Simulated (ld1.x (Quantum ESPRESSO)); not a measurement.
# A TM potential for In, from input to tests, part 2 of 2

Do these settings give a usable potential? It is generated, then checked for transferability, scattering, ghosts and hardness.

ld1.x (Quantum ESPRESSO) 7.5; PW91, fully relativistic. Step numbers count through all parts.

## (3) Configuration tests

Contents of In.test.in:

```
 &input
   title='In', zed=49., rel=2, dft='PW91', iswitch=2,
   config='[Kr] 4d10 5s2 5p0.5', rel_dist='average'
 /
 &test
   file_pseudo='In.UPF', nconf=8,
   configts(1)='4s2 4p6 4d10 5s2 5p0.5',
   configts(2)='4s2 4p6 4d10 5s2 5p1',
   configts(3)='4s2 4p6 4d10 5s2 5p0',
   configts(4)='4s2 4p6 4d10 5s1 5p0',
   configts(5)='4s2 4p6 4d9 5s2 5p2',
   configts(6)='4s2 4p6 4d10 5s1 5p2',
   configts(7)='4s2 4p6 4d10 5s1 5p1',
   configts(8)='4s1 4p6 4d10 5s2 5p1'
 /
```

Command:

```bash
$ ld1.x < In.test.in > In.test.out
```

In.test.out, the pseudopotential blocks, each with the warnings that came before it:

```text
     Warning: convergence not achieved
     ---------------------- Testing the pseudopotential ----------------------

     In
     dirac relativistic calculation

     atomic number is 49.00   valence charge is 21.00
     dft =PW91   lsd =0 sic =0 latt =0  beta=0.20 tr2=1.0E-14
     mesh =1241 r(mesh) = 100.30140 xmin = -7.00 dx = 0.01250

     n l  j  nl             e AE (Ry)       e PS (Ry)    De AE-PS (Ry)
     1 0 0.5 4S   1( 2.00)       -9.04930       -9.04946        0.00016
     2 1 0.5 4P   1( 2.00)       -6.33849       -6.33849       -0.00000
     2 1 1.5 4P   1( 4.00)       -5.84862       -5.84862        0.00000
     3 2 1.5 4D   1( 4.00)       -1.66696       -1.66696       -0.00000
     3 2 2.5 4D   1( 6.00)       -1.60361       -1.60363        0.00002
     2 0 0.5 5S   1( 2.00)       -0.84347       -0.85918        0.01571  !
     3 1 0.5 5P   1( 0.17)       -0.41292       -0.42666        0.01374  !
     3 1 1.5 5P   1( 0.33)       -0.38613       -0.41604        0.02992  !

     eps = 4.2E-11  iter =201

     Etot =  -11768.056759 Ry,   -5884.028379 Ha, -160112.568911 eV
     Etotps =  -380.493955 Ry,    -190.246978 Ha,   -5176.883992 eV

     Ekin =     139.065784 Ry,      69.532892 Ha,    1892.086383 eV
     Encl =    -788.029953 Ry,    -394.014976 Ha,  -10721.693712 eV
     Ehrt =     318.071911 Ry,     159.035956 Ha,    4327.588812 eV
     Ecxc =     -32.929038 Ry,     -16.464519 Ha,    -448.022390 eV
     Epseu=     -16.672659 Ry,      -8.336330 Ha,    -226.843085 eV

     ---------------------- End of pseudopotential test ----------------------

     Warning: convergence not achieved
     ---------------------- Testing the pseudopotential ----------------------

     In
     [...]
     n l  j  nl             e AE (Ry)       e PS (Ry)    De AE-PS (Ry)
     1 0 0.5 4S   1( 2.00)       -8.79141       -8.77922       -0.01218  !
     2 1 0.5 4P   1( 2.00)       -6.08048       -6.06824       -0.01225  !
     2 1 1.5 4P   1( 4.00)       -5.59056       -5.57844       -0.01212  !
     3 2 1.5 4D   1( 4.00)       -1.40926       -1.39799       -0.01128  !
     3 2 2.5 4D   1( 6.00)       -1.34599       -1.33479       -0.01120  !
     2 0 0.5 5S   1( 2.00)       -0.60868       -0.61635        0.00767  !
     3 1 0.5 5P   1( 0.33)       -0.20350       -0.20949        0.00599  !
     3 1 1.5 5P   1( 0.67)       -0.18118       -0.19999        0.01881  !

     eps = 9.8E-11  iter =201

     Etot =  -11768.201482 Ry,   -5884.100741 Ha, -160114.537974 eV
     Etotps =  -380.648403 Ry,    -190.324201 Ha,   -5178.985357 eV
     dEtot_ae =      -0.144723 Ry
     dEtot_ps =      -0.154447 Ry,   Delta E=       0.009724 Ry

     [...]
     ---------------------- End of pseudopotential test ----------------------

     Warning: convergence not achieved
     ---------------------- Testing the pseudopotential ----------------------

     In
     [...]
     n l  j  nl             e AE (Ry)       e PS (Ry)    De AE-PS (Ry)
     1 0 0.5 4S   1( 2.00)       -9.34222       -9.35719        0.01498  !
     2 1 0.5 4P   1( 2.00)       -6.63154       -6.64616        0.01462  !
     2 1 1.5 4P   1( 4.00)       -6.14173       -6.15615        0.01442  !
     3 2 1.5 4D   1( 4.00)       -1.95908       -1.97209        0.01301  !
     3 2 2.5 4D   1( 6.00)       -1.89560       -1.90855        0.01295  !
     2 0 0.5 5S   1( 2.00)       -1.10339       -1.12796        0.02457  !
     3 1 0.5 5P   1( 0.00)       -0.64684       -0.66934        0.02250  !
     3 1 1.5 5P   1( 0.00)       -0.61542       -0.65806        0.04263  !

     eps = 3.9E-10  iter =201

     Etot =  -11767.802367 Ry,   -5883.901184 Ha, -160109.107743 eV
     Etotps =  -380.224544 Ry,    -190.112272 Ha,   -5173.218462 eV
     dEtot_ae =       0.254391 Ry
     dEtot_ps =       0.269411 Ry,   Delta E=      -0.015020 Ry

     [...]
     ---------------------- End of pseudopotential test ----------------------

     Warning: convergence not achieved
     ---------------------- Testing the pseudopotential ----------------------

     In
     [...]
     n l  j  nl             e AE (Ry)       e PS (Ry)    De AE-PS (Ry)
     1 0 0.5 4S   1( 2.00)      -10.12157      -10.14681        0.02523  !
     2 1 0.5 4P   1( 2.00)       -7.41082       -7.43550        0.02467  !
     2 1 1.5 4P   1( 4.00)       -6.92098       -6.94524        0.02426  !
     3 2 1.5 4D   1( 4.00)       -2.72881       -2.75066        0.02185  !
     3 2 2.5 4D   1( 6.00)       -2.66451       -2.68623        0.02172  !
     2 0 0.5 5S   1( 1.00)       -1.74572       -1.77901        0.03329  !
     3 1 0.5 5P   1( 0.00)       -1.22676       -1.26138        0.03462  !
     3 1 1.5 5P   1( 0.00)       -1.18410       -1.25100        0.06690  !

     eps = 1.1E-11  iter =201

     Etot =  -11766.382036 Ry,   -5883.191018 Ha, -160089.783145 eV
     Etotps =  -378.775363 Ry,    -189.387682 Ha,   -5153.501356 eV
     dEtot_ae =       1.674723 Ry
     dEtot_ps =       1.718592 Ry,   Delta E=      -0.043869 Ry

     [...]
     ---------------------- End of pseudopotential test ----------------------

     Warning: convergence not achieved
     Warning: n=2, l=1 expected 0 nodes, found 1
     ---------------------- Testing the pseudopotential ----------------------

     In
     [...]
     n l  j  nl             e AE (Ry)       e PS (Ry)    De AE-PS (Ry)
     1 0 0.5 4S   1( 2.00)       -9.28002       -9.22200       -0.05802  !
     2 1 0.5 4P   1( 2.00)       -6.55592       -6.50017       -0.05575  !
     2 1 1.5 4P   1( 4.00)       -6.05878       -6.00462       -0.05416  !
     3 2 1.5 4D   1( 3.60)       -1.81956       -1.77165       -0.04791  !
     3 2 2.5 4D   1( 5.40)       -1.75241       -1.70502       -0.04739  !
     2 0 0.5 5S   1( 2.00)       -0.75916       -0.75449       -0.00467
     3 1 0.5 5P   1( 0.67)       -0.29488       -0.29533        0.00045
     3 1 1.5 5P   1( 1.33)       -0.26400       -0.28883        0.02483  !

     eps = 8.0E-12  iter =201

     Etot =  -11766.857674 Ry,   -5883.428837 Ha, -160096.254540 eV
     Etotps =  -379.348216 Ry,    -189.674108 Ha,   -5161.295409 eV
     dEtot_ae =       1.199084 Ry
     dEtot_ps =       1.145740 Ry,   Delta E=       0.053344 Ry

     [...]
     ---------------------- End of pseudopotential test ----------------------

     Warning: convergence not achieved
     ---------------------- Testing the pseudopotential ----------------------

     In
     [...]
     n l  j  nl             e AE (Ry)       e PS (Ry)    De AE-PS (Ry)
     1 0 0.5 4S   1( 2.00)       -8.91416       -8.88364       -0.03051  !
     2 1 0.5 4P   1( 2.00)       -6.20318       -6.17284       -0.03034  !
     2 1 1.5 4P   1( 4.00)       -5.71325       -5.68332       -0.02993  !
     3 2 1.5 4D   1( 4.00)       -1.52750       -1.50064       -0.02686  !
     3 2 2.5 4D   1( 6.00)       -1.46386       -1.43719       -0.02667  !
     2 0 0.5 5S   1( 1.00)       -0.68109       -0.68132        0.00024
     3 1 0.5 5P   1( 0.67)       -0.25715       -0.25841        0.00126
     3 1 1.5 5P   1( 1.33)       -0.23181       -0.24841        0.01659  !

     eps = 1.0E-09  iter =201

     Etot =  -11767.770694 Ry,   -5883.885347 Ha, -160108.676807 eV
     Etotps =  -380.226699 Ry,    -190.113349 Ha,   -5173.247779 eV
     dEtot_ae =       0.286064 Ry
     dEtot_ps =       0.267257 Ry,   Delta E=       0.018808 Ry

     [...]
     ---------------------- End of pseudopotential test ----------------------

     Warning: convergence not achieved
     ---------------------- Testing the pseudopotential ----------------------

     In
     [...]
     n l  j  nl             e AE (Ry)       e PS (Ry)    De AE-PS (Ry)
     1 0 0.5 4S   1( 2.00)       -9.46179       -9.45352       -0.00827  !
     2 1 0.5 4P   1( 2.00)       -6.75095       -6.74267       -0.00829  !
     2 1 1.5 4P   1( 4.00)       -6.26109       -6.25298       -0.00810  !
     3 2 1.5 4D   1( 4.00)       -2.07365       -2.06699       -0.00666  !
     3 2 2.5 4D   1( 6.00)       -2.00980       -2.00324       -0.00657  !
     2 0 0.5 5S   1( 1.00)       -1.17566       -1.19004        0.01438  !
     3 1 0.5 5P   1( 0.33)       -0.70480       -0.71988        0.01509  !
     3 1 1.5 5P   1( 0.67)       -0.67101       -0.70857        0.03755  !

     eps = 3.1E-10  iter =201

     Etot =  -11767.316669 Ry,   -5883.658335 Ha, -160102.499485 eV
     Etotps =  -379.752437 Ry,    -189.876219 Ha,   -5166.795125 eV
     dEtot_ae =       0.740089 Ry
     dEtot_ps =       0.741518 Ry,   Delta E=      -0.001429 Ry

     [...]
     ---------------------- End of pseudopotential test ----------------------

     Warning: convergence not achieved
     ---------------------- Testing the pseudopotential ----------------------

     In
     [...]
     n l  j  nl             e AE (Ry)       e PS (Ry)    De AE-PS (Ry)
     1 0 0.5 4S   1( 1.00)       -9.99036       -9.95380       -0.03656  !
     2 1 0.5 4P   1( 2.00)       -7.25655       -7.22591       -0.03064  !
     2 1 1.5 4P   1( 4.00)       -6.75342       -6.72411       -0.02931  !
     3 2 1.5 4D   1( 4.00)       -2.48277       -2.45219       -0.03058  !
     3 2 2.5 4D   1( 6.00)       -2.41352       -2.38341       -0.03011  !
     2 0 0.5 5S   1( 2.00)       -1.29359       -1.30420        0.01061  !
     3 1 0.5 5P   1( 0.33)       -0.78037       -0.79712        0.01675  !
     3 1 1.5 5P   1( 0.67)       -0.74035       -0.79813        0.05779  !

     eps = 1.2E-09  iter =201

     Etot =  -11758.826091 Ry,   -5879.413045 Ha, -159986.979279 eV
     Etotps =  -371.296082 Ry,    -185.648041 Ha,   -5051.740546 eV
     dEtot_ae =       9.230668 Ry
     dEtot_ps =       9.197874 Ry,   Delta E=       0.032794 Ry

     [...]
     ---------------------- End of pseudopotential test ----------------------
```

The tests as a table, with energies relative to 4s2 4p6 4d10 5s2 5p0.5. A star marks tests that logged a warning.

```tsv
valence configuration	charge	ΔE all-electron (eV)	error AE − PS (meV)
4s2 4p6 4d10 5s2 5p1 *	0	-1.969	+132
4s2 4p6 4d10 5s2 5p0 *	+1	3.461	-204
4s2 4p6 4d10 5s1 5p0 *	+2	22.786	-597
4s2 4p6 4d9 5s2 5p2 *	0	16.314	+726
4s2 4p6 4d10 5s1 5p2 *	0	3.892	+256
4s2 4p6 4d10 5s1 5p1 *	+1	10.069	-19
4s1 4p6 4d10 5s2 5p1 *	+1	125.590	+446
```

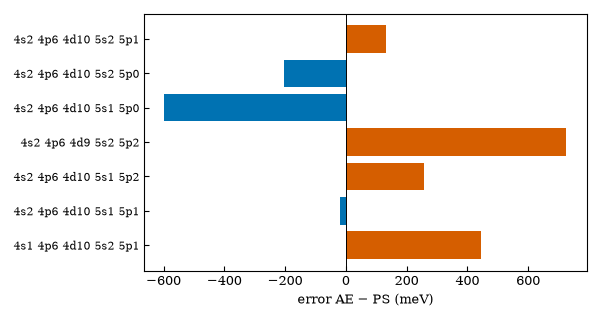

Error of the potential in each test configuration.

## (4) Logarithmic derivatives

Taken from the files of the generation run. The phase is arctan(r·u′/u) with u = r·R, unwrapped, with energies in Ry. A pole is an energy at which the radial function vanishes at the test radius. The pseudo phase is shifted by a multiple of π to meet the all-electron one at the reference energy. Levels narrower than the energy grid can be missing from the poles. The last column is the largest difference on the grid between −1 and +1 Ry.

```tsv
channel	radius (bohr)	reference (Ry)	poles AE	poles PS	window around the reference with phases within 0.05 rad (Ry)	largest difference near zero (rad)
s	1.76	-9.05	-8.85	-8.85	below -0.6	0.115
p1/2	1.76	-6.34	-6.00	-6.00	below 0.0	0.161
p3/2	1.76	-5.85	-5.44	-5.44, 3.59	below -0.7	0.508
d3/2	1.76	-1.67	-0.66	-0.66	the whole range	0.001
d5/2	1.76	-1.60	-0.55	-0.56	the whole range	0.001
```

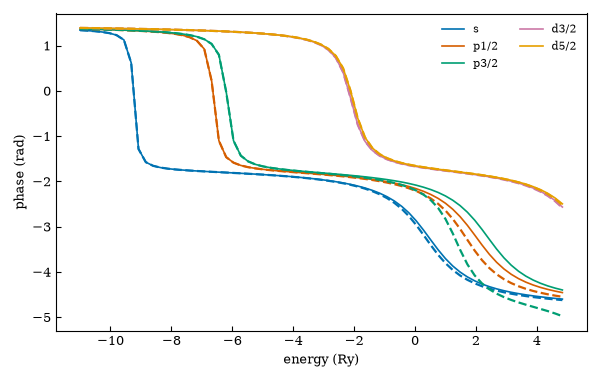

All-electron (solid) and pseudo (dashed) phases against energy.

## (5) Plane-wave convergence, by spherical Bessel functions

A separate test, outside the generator: the pseudo-atom's Hamiltonian at the reference potential is diagonalised in spherical Bessel functions j_l(qr) that vanish at 20 bohr, with q² up to the cutoff.

All-electron valence levels (Ry): 4p1/2 -6.3385, 5p1/2 -0.4129, 4p3/2 -5.8486, 5p3/2 -0.3861, 4d3/2 -1.6670, 4d5/2 -1.6036, 4s -9.0493, 5s -0.8435. The lowest levels of each channel (Ry) by cutoff; the last column sums, over occupied levels, occupation times the distance from the level at 400 Ry. A positive value at high cutoff is not a bound level.

| cutoff (Ry) | p1/2 #1 | p1/2 #2 | p3/2 #1 | p3/2 #2 | d3/2 #1 | d5/2 #1 | s #1 | s #2 | f #1 | Σ f·Δε (mRy) |
| --- | --- | --- | --- | --- | --- | --- | --- | --- | --- | --- |
| 8 | -3.2407 | -0.2320 | -3.1631 | -0.2296 | -0.1721 | -0.1717 | -7.4885 | -0.6578 | 0.0322 | 35100.4 |
| 15 | -5.2368 | -0.3279 | -4.9878 | -0.3189 | -0.4469 | -0.4428 | -7.6477 | -0.7144 | 0.0322 | 20605.9 |
| 25 | -6.1382 | -0.3928 | -5.7191 | -0.3732 | -0.9850 | -0.9656 | -7.9644 | -0.7302 | 0.0321 | 9894.6 |
| 40 | -6.3293 | -0.4185 | -5.8442 | -0.3934 | -1.5027 | -1.4548 | -8.6994 | -0.8037 | 0.0321 | 2378.1 |
| 55 | -6.3376 | -0.4229 | -5.8478 | -0.3996 | -1.6392 | -1.5791 | -8.9507 | -0.8403 | 0.0321 | 476.5 |
| 90 | -6.3381 | -0.4238 | -5.8483 | -0.4091 | -1.6652 | -1.6018 | -8.9892 | -0.8491 | 0.0321 | 135.6 |
| 120 | -6.3382 | -0.4239 | -5.8483 | -0.4099 | -1.6653 | -1.6019 | -9.0238 | -0.8516 | 0.0321 | 59.8 |
| 160 | -6.3382 | -0.4241 | -5.8483 | -0.4121 | -1.6654 | -1.6020 | -9.0459 | -0.8544 | 0.0321 | 8.3 |
| 180 | -6.3382 | -0.4242 | -5.8483 | -0.4128 | -1.6654 | -1.6020 | -9.0467 | -0.8547 | 0.0321 | 5.9 |
| 260 | -6.3382 | -0.4242 | -5.8483 | -0.4135 | -1.6654 | -1.6020 | -9.0487 | -0.8548 | 0.0321 | 1.5 |
| 300 | -6.3382 | -0.4242 | -5.8483 | -0.4136 | -1.6654 | -1.6020 | -9.0492 | -0.8548 | 0.0321 | 0.2 |
| 400 | -6.3382 | -0.4242 | -5.8483 | -0.4137 | -1.6654 | -1.6020 | -9.0493 | -0.8549 | 0.0321 | 0.0 |

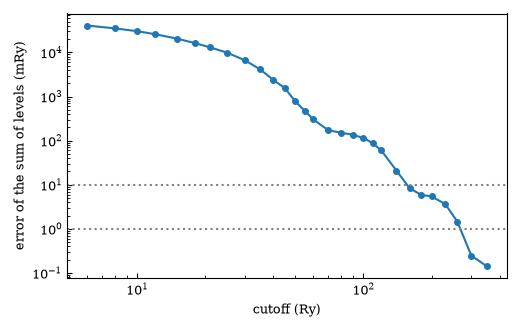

Occupation-weighted error of the valence levels against the cutoff; the dotted lines mark 10 and 1 mRy.

The sum stays within 10 mRy from 160 Ry and within 1 mRy from 300 Ry. The sum leaves out empty levels, which can need more. Ghost test: no level below the all-electron spectrum of its channel (p1/2, p3/2, d3/2, d5/2, s, f tested).

## (6) Outcome

This closing draws on all 2 parts.

| quantity | value |
| --- | --- |
| cutoffs for 10 and 1 mRy, occupied levels | 160 Ry and 300 Ry |
| bound ghosts | none found |
| largest miss of a reference level | 407 meV (5p) |
| largest test error (AE − PS) | +726 meV, for 4s2 4p6 4d9 5s2 5p2 (one of 8 tests with a warning) |
| largest phase difference near zero energy, channels read | 0.508 rad |

**Reading.** Already in the reference configuration the 5p level is off by 407 meV; it has no partial wave or projector of its own. The worst unpolarised test, 4s2 4p6 4d9 5s2 5p2, is off by 726 meV on 16.3 eV; by total energies transferability rates as poor. It counts as very hard, with 160 Ry needed at the looser tolerance. The slowest occupied level is 4s: taken alone it needs 260 Ry to come within 1 mRy, against 160 Ry for 5s. The Bessel-basis test finds no level below the valence levels. Near zero energy the largest phase difference among the channels read is 0.51 rad, in the p3/2 channel.

The run behind this took 7.9 s of wall time on one thread (processor not recorded).
